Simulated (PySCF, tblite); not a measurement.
# C₆H₁₀BrClSi: geometry, infrared bands and NMR shifts

What infrared bands and NMR shifts should C₆H₁₀BrClSi (`CC1=C[Si@@H](Br)[C@H]1CCCl`) show?

Computed with tblite 0.8.0 and PySCF 2.14.0, with density-fitted response routines of our own, on a single molecule in the gas phase. Atoms count from 0, in the outputs and in this text.

### Step 1. The starting structure

19 atoms, charge 0, multiplicity 1; geometry from: force field or distance geometry start.

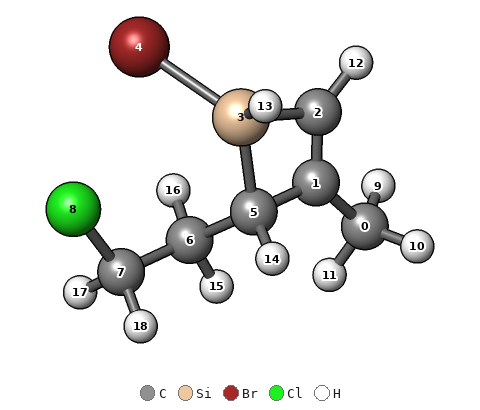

The starting geometry (carbon grey, silicon light orange, bromine red, chlorine green, hydrogen white), atoms numbered.

### Step 2. Optimising the geometry with GFN2-xTB

What the job is given:

```
{"job": {"kind": "relax", "xc": "GFN2-xTB", "basis": "xTB"}, "charge": 0, "multiplicity": 1}
C     -1.738000    -1.729800     0.433400
C     -1.272800    -0.285000     0.152900
C     -1.777100     0.822800     0.524200
Si    -0.544300     1.873900    -0.256400
Br     0.651200     3.003200     1.276700
C     -0.107100     0.152100    -0.580600
C      1.141500    -0.389400     0.135800
C      2.429200    -0.015900    -0.513600
Cl     2.751900     1.694500    -0.656000
H     -2.195600    -1.751400     1.452700
H     -2.466300    -1.981100    -0.374100
H     -0.839400    -2.385500     0.413800
H     -2.705300     1.070600     1.120600
H     -1.049600     2.677600    -1.372700
H     -0.120300    -0.168200    -1.659200
H      1.031500    -1.511700     0.130400
H      1.096500    -0.018100     1.185100
H      3.248400    -0.499900     0.081900
H      2.456000    -0.549400    -1.502300
```

Launch:

```sh
$ OMP_NUM_THREADS=1 python probes_run.py task.json out
```

The driver reads the jobs from task.json and runs them one after another.

Log:

```text
step      E/eV     max force
  0    -769.19373    7.067
  1    -769.65442    4.856
  2    -769.94103    0.809
  3    -770.00217    0.886
  4    -770.07540    0.954
  5    -770.11809    0.473
  6    -770.14281    0.333
  7    -770.16183    0.347
  8    -770.18014    0.452
  9    -770.19784    0.351
 10    -770.21242    0.253
 11    -770.22284    0.188
 12    -770.22975    0.178
 13    -770.23507    0.194
 14    -770.24078    0.198
 15    -770.24699    0.176
 16    -770.25263    0.171
 17    -770.25710    0.152
 18    -770.26098    0.166
 19    -770.26510    0.160
 20    -770.26947    0.167
 21    -770.27317    0.138
 22    -770.27592    0.132
 23    -770.27852    0.157
 24    -770.28182    0.165
 25    -770.28564    0.162
 26    -770.28899    0.148
 27    -770.29149    0.157
 28    -770.29390    0.138
 29    -770.29689    0.171
 30    -770.29983    0.164
 31    -770.30183    0.096
 32    -770.30301    0.082
 33    -770.30395    0.078
 34    -770.30492    0.077
 35    -770.30580    0.073
 36    -770.30653    0.062
 37    -770.30729    0.065
 38    -770.30828    0.094
 39    -770.30946    0.089
 40    -770.31056    0.080
 41    -770.31150    0.082
 42    -770.31242    0.086
 43    -770.31335    0.110
 44    -770.31412    0.087
 45    -770.31464    0.056
 46    -770.31502    0.061
 47    -770.31545    0.055
 48    -770.31598    0.070
 49    -770.31653    0.053
 50    -770.31697    0.057
 51    -770.31730    0.045
 52    -770.31761    0.052
 53    -770.31795    0.056
 54    -770.31830    0.055
 55    -770.31866    0.065
 56    -770.31903    0.060
 57    -770.31943    0.067
 58    -770.31981    0.059
 59    -770.32014    0.045
 60    -770.32046    0.047
 61    -770.32081    0.049
 62    -770.32120    0.050
 63    -770.32155    0.044
 64    -770.32185    0.039
 65    -770.32210    0.037
 66    -770.32236    0.039
 67    -770.32265    0.036
 68    -770.32292    0.032
 69    -770.32317    0.042
 70    -770.32343    0.043
 71    -770.32377    0.046
 72    -770.32420    0.049
 73    -770.32469    0.054
 74    -770.32514    0.058
 75    -770.32559    0.055
 76    -770.32594    0.052
 77    -770.32652    0.058
 78    -770.32711    0.076
 79    -770.32784    0.080
 80    -770.32842    0.075
 81    -770.32902    0.064
 82    -770.32956    0.063
 83    -770.33039    0.065
 84    -770.33092    0.059
 85    -770.33189    0.082
 86    -770.33295    0.099
 87    -770.33388    0.110
 88    -770.33522    0.063
 89    -770.33634    0.079
 90    -770.33684    0.074
 91    -770.33763    0.070
 92    -770.33876    0.085
 93    -770.33982    0.063
 94    -770.34073    0.072
 95    -770.34134    0.051
 96    -770.34169    0.046
 97    -770.34204    0.037
 98    -770.34244    0.041
 99    -770.34289    0.042
100    -770.34334    0.047
101    -770.34376    0.040
102    -770.34419    0.043
103    -770.34456    0.038
104    -770.34481    0.049
105    -770.34496    0.028
106    -770.34505    0.023
107    -770.34512    0.025
108    -770.34526    0.028
109    -770.34538    0.029
110    -770.34548    0.024
111    -770.34557    0.020
112    -770.34567    0.025
113    -770.34579    0.029
114    -770.34593    0.031
115    -770.34607    0.039
116    -770.34625    0.040
117    -770.34645    0.043
118    -770.34662    0.029
119    -770.34673    0.020
120    -770.34679    0.022
121    -770.34684    0.016
122    -770.34688    0.014
123    -770.34691    0.015
124    -770.34694    0.015
125    -770.34697    0.016
126    -770.34703    0.023
127    -770.34712    0.026
128    -770.34722    0.021
129    -770.34730    0.015
130    -770.34735    0.016
131    -770.34738    0.013
132    -770.34741    0.012
133    -770.34743    0.010
```

Hardware: 1 thread of Arm Neoverse N1, shared host.

Step by step: (not every step is listed)

```csv
step,energy from step 0 (eV),largest force (eV/Å)
0,0.0000,7.0673
1,-0.4607,4.8562
2,-0.7473,0.8090
3,-0.8084,0.8860
4,-0.8817,0.9535
5,-0.9244,0.4733
6,-0.9491,0.3335
7,-0.9681,0.3473
8,-0.9864,0.4520
20,-1.0757,0.1671
32,-1.1093,0.0824
44,-1.1204,0.0870
56,-1.1253,0.0601
68,-1.1292,0.0321
80,-1.1347,0.0753
92,-1.1450,0.0848
104,-1.1511,0.0493
116,-1.1525,0.0402
128,-1.1535,0.0210
129,-1.1536,0.0152
130,-1.1536,0.0156
131,-1.1537,0.0126
132,-1.1537,0.0122
133,-1.1537,0.0097
```

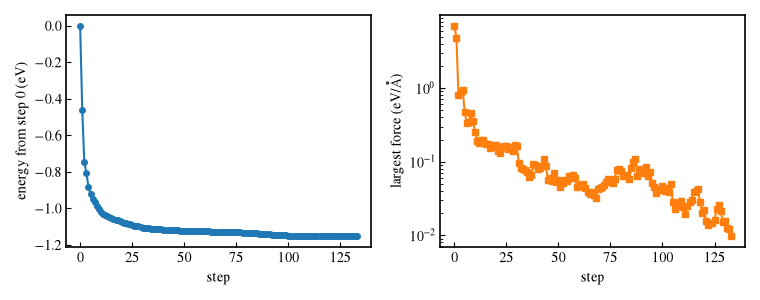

Energy and largest force along the relaxation.

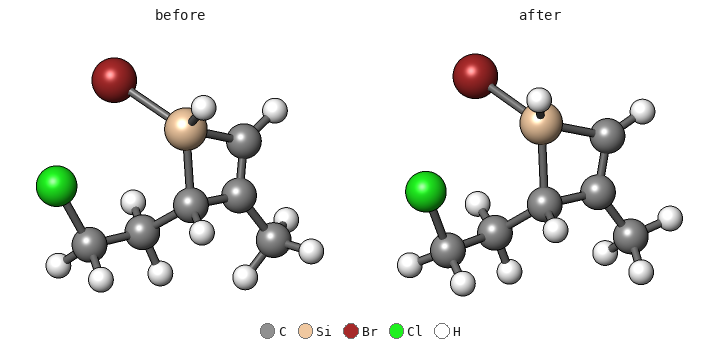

Before and after, at one scale.

Distances of close pairs at the start and the end, largest changes first:

| bond | before (Å) | after (Å) | change (Å) |
| --- | --- | --- | --- |
| Si3–C5 | 1.806 | 1.929 | +0.123 |
| C2–Si3 | 1.798 | 1.881 | +0.082 |
| C1–C5 | 1.445 | 1.516 | +0.071 |
| C1–C2 | 1.273 | 1.341 | +0.068 |
| C0–C1 | 1.544 | 1.483 | -0.061 |
| C2–H12 | 1.131 | 1.077 | -0.053 |
| C7–Cl8 | 1.746 | 1.787 | +0.040 |
| C6–H15 | 1.128 | 1.095 | -0.033 |

The next job starts from the end point, and lists it.

### Step 3. Harmonic vibrations with GFN2-xTB

What the job is given:

```
{"job": {"kind": "ir", "xc": "GFN2-xTB", "basis": "xTB"}, "charge": 0, "multiplicity": 1}
C     -1.776545    -1.689640     0.465982
C     -1.350759    -0.288996     0.231203
C     -1.970250     0.866174     0.512934
Si    -0.563626     1.941529    -0.120781
Br     0.511388     2.915444     1.569545
C     -0.055886     0.109856    -0.448006
C      1.231254    -0.416942     0.171033
C      2.434359    -0.118566    -0.708635
Cl     2.523324     1.616261    -1.126095
H     -2.793997    -1.725515     0.849204
H     -1.721992    -2.261005    -0.461368
H     -1.114382    -2.167047     1.189449
H     -2.938814     0.991172     0.967730
H     -0.642562     2.922793    -1.184429
H     -0.077356    -0.178387    -1.503228
H      1.179111    -1.503870     0.288678
H      1.378334     0.019322     1.162022
H      3.369265    -0.367393    -0.206924
H      2.369330    -0.655942    -1.655775
```

Log:

```text
mode    cm-1     km/mol
  1      57.4      2.73
  2      61.9      1.01
  3      68.3      0.76
  4      92.1     15.94
  5     120.4      1.21
  6     174.1      0.35
  7     188.3      0.83
  8     219.9     11.52
  9     283.1      4.17
 10     319.7      2.06
 11     388.4     22.67
 12     451.9     12.94
 13     508.2      9.72
 14     522.5     89.53
 15     544.4     17.27
 16     626.3    115.43
 17     667.5    101.21
 18     687.2     96.10
 19     790.1     21.75
 20     807.5    122.16
 21     841.6      3.53
 22     922.8      7.03
 23     977.8     10.25
 24     997.4      6.27
 25    1008.3      2.22
 26    1036.0      2.10
 27    1082.9      1.62
 28    1119.1      3.58
 29    1140.4      6.95
 30    1160.3      3.02
 31    1198.8      3.80
 32    1264.4      3.39
 33    1271.7     23.61
 34    1280.4      8.39
 35    1344.9      5.32
 36    1393.5      9.70
 37    1439.9      2.20
 38    1468.1     10.28
 39    1473.1      7.26
 40    1484.5      3.98
 41    1639.8     71.47
 42    2367.8    270.25
 43    2922.0     37.03
 44    2941.9     30.46
 45    2969.6      1.30
 46    2980.5     22.84
 47    2987.6      4.70
 48    2989.4     26.10
 49    3003.1     20.96
 50    3036.1     22.79
 51    3089.4     46.67
```

Hardware: 1 thread of Arm Neoverse N1, shared host.

The strongest bands and the atoms that carry them (share of the mass-weighted mode):

```
cm⁻¹  km/mol                                 atoms
 522    89.5                              H13 82 %
 626   115.4                     H13 65 %, C5 12 %
 668   101.2           C7 37 %, Cl8 18 %, H13 15 %
 687    96.1  C5 22 %, Si3 18 %, C7 17 %, H13 10 %
 808   122.2           C2 35 %, H12 30 %, Si3 20 %
1640    71.5                      C1 59 %, C2 34 %
2368   270.2                              H13 97 %
3089    46.7                              H12 92 %
```

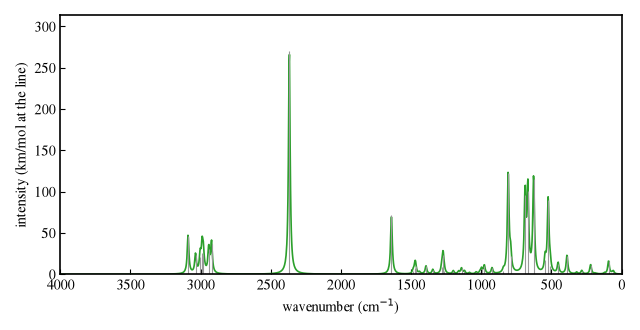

The infrared spectrum from these modes, unscaled. Lines are broadened to a width of 14 cm⁻¹ (Lorentzian).

### Step 4. Nuclear shieldings: PBE0/pcSseg-1

The job, as its differences from that of step 3:

```diff
@@ -1,2 +1,2 @@
-{"job": {"kind": "ir", "xc": "GFN2-xTB", "basis": "xTB"}, "charge": 0, "multiplicity": 1}
+{"job": {"kind": "nmr", "xc": "PBE0", "basis": "pcSseg-1"}, "charge": 0, "multiplicity": 1}
 C     -1.776545    -1.689640     0.465982
```

Method: GIAO PBE0/pcSseg-1 NMR shielding, non-relativistic, gas phase.

Log:

```text
coarse grid: 75864 points
cycle   1  E = -3557.2727242423  dE = -1.020e-01  |g| = 8.084e-01  |ddm| = 4.168e+00
cycle   2  E = -3557.2644186139  dE =  8.306e-03  |g| = 5.936e-01  |ddm| = 1.051e+00
cycle   3  E = -3557.3302178224  dE = -6.580e-02  |g| = 1.779e-01  |ddm| = 7.477e-01
cycle   4  E = -3557.3384052561  dE = -8.187e-03  |g| = 3.898e-02  |ddm| = 2.275e-01
cycle   5  E = -3557.3387293416  dE = -3.241e-04  |g| = 1.333e-02  |ddm| = 5.247e-02
cycle   6  E = -3557.3387712030  dE = -4.186e-05  |g| = 4.340e-03  |ddm| = 1.719e-02
cycle   7  E = -3557.3387755853  dE = -4.382e-06  |g| = 1.175e-03  |ddm| = 5.343e-03
final grid: 157720 points
cycle   8  E = -3557.3387596654  dE =  3.258e-07  |g| = 1.727e-03  |ddm| = 3.782e-03
cycle   9  E = -3557.3387582999  dE =  1.365e-06  |g| = 2.891e-03  |ddm| = 4.343e-03
cycle  10  E = -3557.3387603649  dE = -2.065e-06  |g| = 2.759e-04  |ddm| = 2.859e-03
cycle  11  E = -3557.3387603844  dE = -1.948e-08  |g| = 2.264e-05  |ddm| = 3.082e-04
cycle  12  E = -3557.3387603845  dE = -1.355e-10  |g| = 8.141e-06  |ddm| = 3.853e-05
converged SCF energy = -3557.3387603845

GIAO shielding tensors (ppm)
atom      isotropic    diamagn.    paramagn.     s11        s22        s33       span
  0 C      164.662     245.350     -80.688    147.824    159.185    186.976     39.152
  1 C       12.833     264.862    -252.029   -112.521      7.574    143.446    255.967
  2 C       43.109     255.614    -212.505    -45.873     43.537    131.662    177.534
  3 Si     345.865     877.601    -531.736    287.709    361.449    388.437    100.729
  4 Br    2623.391    3125.153    -501.762   2513.067   2571.795   2785.311    272.244
  5 C      139.445     252.083    -112.638    126.651    128.592    163.091     36.440
  6 C      156.260     247.369     -91.109    146.202    155.892    166.686     20.484
  7 C      132.378     245.554    -113.176     97.385    138.966    160.785     63.400
  8 Cl     872.636    1146.720    -274.084    764.356    841.799   1011.753    247.397
  9 H       29.426      28.097       1.329     25.287     27.845     35.146      9.858
 10 H       29.865      29.015       0.850     25.653     28.399     35.542      9.888
 11 H       29.549      29.469       0.080     25.060     29.266     34.322      9.263
 12 H       25.767      32.680      -6.913     24.046     26.150     27.105      3.059
 13 H       25.717      27.607      -1.890     22.018     23.371     31.763      9.745
 14 H       29.698      33.605      -3.907     26.464     30.161     32.469      6.005
 15 H       29.865      32.203      -2.337     24.206     28.993     36.397     12.191
 16 H       29.487      31.570      -2.083     26.184     29.788     32.488      6.304
 17 H       27.728      27.898      -0.170     21.331     26.789     35.065     13.734
 18 H       28.111      29.127      -1.016     21.882     27.155     35.296     13.414
```

It took 1.7 min on 1 thread of Arm Neoverse N1, shared host; peak memory 1.2 GiB.

Shifts follow as δ = σ(reference) − σ, with reference shieldings (ppm) from runs at the same level and on the same kind of geometry: 1H TMS 31.72, 13C TMS 186.9, 29Si TMS 349.2, 35Cl HCl 950, 79Br HBr 2622. The references are single molecules in the gas phase. Atoms listed in one row are averaged.

```
       atoms                                                    environment  σ (ppm)  δ (ppm)  δ scaled to CDCl3
          C1                                fully substituted alkene carbon     12.8    174.1              168.0
          C2                                                      alkene CH     43.1    143.8              138.4
          C7                                           sp3 CH2 bonded to Cl    132.4     54.5               51.3
          C5                                    allylic sp3 CH bonded to Si    139.4     47.5               44.4
          C6                                                        sp3 CH2    156.3     30.7               28.0
          C0                                          allylic methyl carbon    164.7     22.3               19.8
         H13  hydrogen on a silicon bonded to 2 C, Br, in a 4-membered ring    25.72     6.00                  –
         H12                                       hydrogen on an alkene CH    25.77     5.95               5.71
         H17                            hydrogen on an sp3 CH2 bonded to Cl    27.73     3.99               3.87
         H18                            hydrogen on an sp3 CH2 bonded to Cl    28.11     3.61               3.50
         H16                                         hydrogen on an sp3 CH2    29.49     2.23               2.21
H9, H10, H11                           hydrogen on an allylic methyl carbon    29.61     2.10               2.09
         H14                     hydrogen on an allylic sp3 CH bonded to Si    29.70     2.02               2.01
         H15                                         hydrogen on an sp3 CH2    29.87     1.85               1.85
         Si3             silicon bonded to 2 C, Br, H, in a 4-membered ring    345.9      3.3                  –
         Br4                                           bromine bonded to Si     2623       -1                  –
         Cl8                                           chlorine bonded to C      873       77                  –
```

The scaled column applies a straight-line fit of computed shieldings to shifts measured in CDCl3, with any fitted terms for Cl, Br or S neighbours (root-mean-square error 0.16 ppm for H, 1.9 ppm for C).

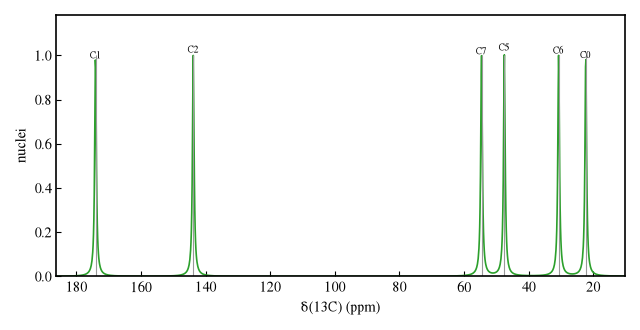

13C lines at the computed shifts, without couplings. Lines are broadened to a width of 0.61 ppm (Lorentzian).

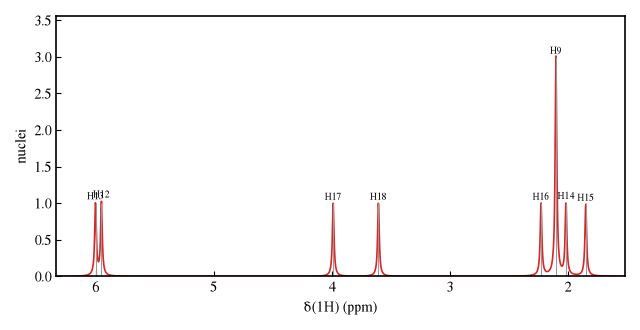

1H lines at the computed shifts, without couplings. Lines are broadened to a width of 0.02 ppm (Lorentzian).

Charges from the same density, by scheme (e):

| atoms | Mulliken | IAO | Hirshfeld | ESP fit |
| --- | --- | --- | --- | --- |
| C0 | -0.13 | -0.43 | -0.11 | -0.49 |
| C1 | -0.23 | 0.06 | 0.03 | 0.22 |
| C2 | -0.32 | -0.46 | -0.16 | -0.46 |
| Si3 | 0.93 | 0.83 | 0.32 | 0.29 |
| Br4 | -0.37 | -0.26 | -0.12 | -0.15 |
| C5 | -0.51 | -0.38 | -0.12 | -0.17 |
| C6 | -0.17 | -0.26 | -0.08 | 0.03 |
| C7 | -0.18 | -0.23 | -0.03 | -0.30 |
| Cl8 | -0.17 | -0.10 | -0.04 | -0.15 |

Hirshfeld charges:

C0 -0.11; C1 0.03; C2 -0.16; Si3 0.32; Br4 -0.12; C5 -0.12; C6 -0.08; C7 -0.03; Cl8 -0.04; H9 0.05; H10 0.05; H11 0.05; H12 0.04; H13 -0.07; H14 0.03; H15 0.04; H16 0.03; H17 0.05; H18 0.05

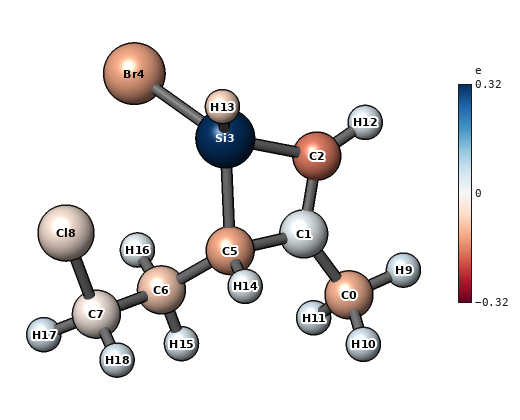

Hirshfeld charges, as colours on the atoms.

Mayer bond orders: C0–C1 1.06, C1–C2 1.77, C2–Si3 0.93, Si3–Br4 0.93, Si3–C5 0.84, C5–C6 0.99, C6–C7 1.04, C7–Cl8 0.96, C5–C1 0.98.

Ring of atoms C1, C2, Si3, C5: NICS(0) 0.5, NICS(1) -2.7, NICS(1)zz 3.7 ppm (means of both faces).

### Step 5. Summary of results

```
                                                              quantity                                               value
                             strongest single infrared mode (GFN2-xTB)                               2368 cm⁻¹, 270 km/mol
                                          zero-point energy (GFN2-xTB)                                       89.2 kcal/mol
                                13C shifts against TMS (PBE0/pcSseg-1)            174.1, 143.8, 54.5, 47.5, 30.7, 22.3 ppm
1H shifts against TMS (PBE0/pcSseg-1, means over atoms taken as alike)  6.00, 5.95, 3.99, 3.61, 2.23, 2.10, 2.02, 1.85 ppm
                               29Si shifts against TMS (PBE0/pcSseg-1)                                             3.3 ppm
                               79Br shifts against HBr (PBE0/pcSseg-1)                                              -1 ppm
                               35Cl shifts against HCl (PBE0/pcSseg-1)                                              77 ppm
```

In words: Over 133 steps the energy fell by 1.154 eV; of the close pairs, Si3–C5 changed most, 1.806 to 1.929 Å. All 51 modes are real, so the xTB geometry is a minimum. The strongest single mode, at 2368 cm⁻¹, moves mainly H13. GFN2-xTB is a fitted tight-binding method: band positions and strengths are rough. Its intensities can rank the bands wrongly. At PBE0/pcSseg-1: The widest tensor belongs to Br4: span 272 ppm, with a paramagnetic part of -502 ppm. Spin-orbit coupling is left out, which matters for shieldings and couplings at and beside the heavy atoms.
